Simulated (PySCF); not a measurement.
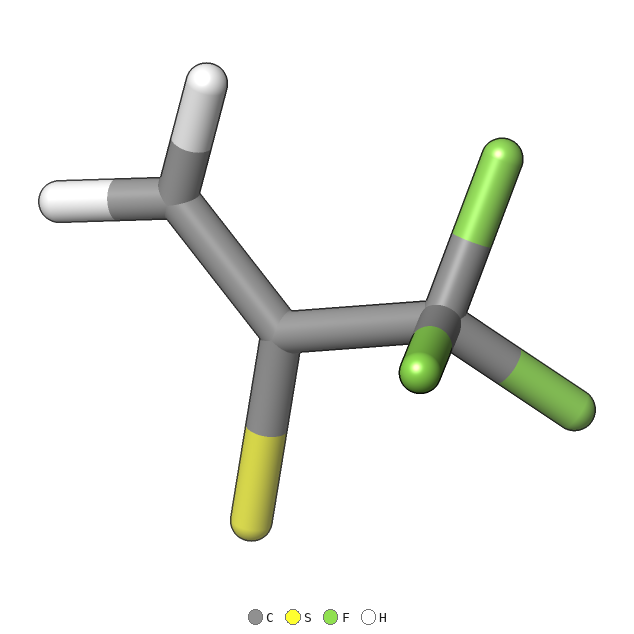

State: charge −1, singlet. Geometry: a distorted geometry made from a computed GFN2-xTB structure, not a minimum. Method: PBE0/pcSseg-1, gas phase (PySCF 2.14.0).

> Estimate the HOMO energy (Kohn–Sham orbital).

−0.43 eV.

The PBE0/pcSseg-1 NMR shielding run behind this (9 atoms in its input) needed 15 s (wall time) on one thread (processor not recorded).
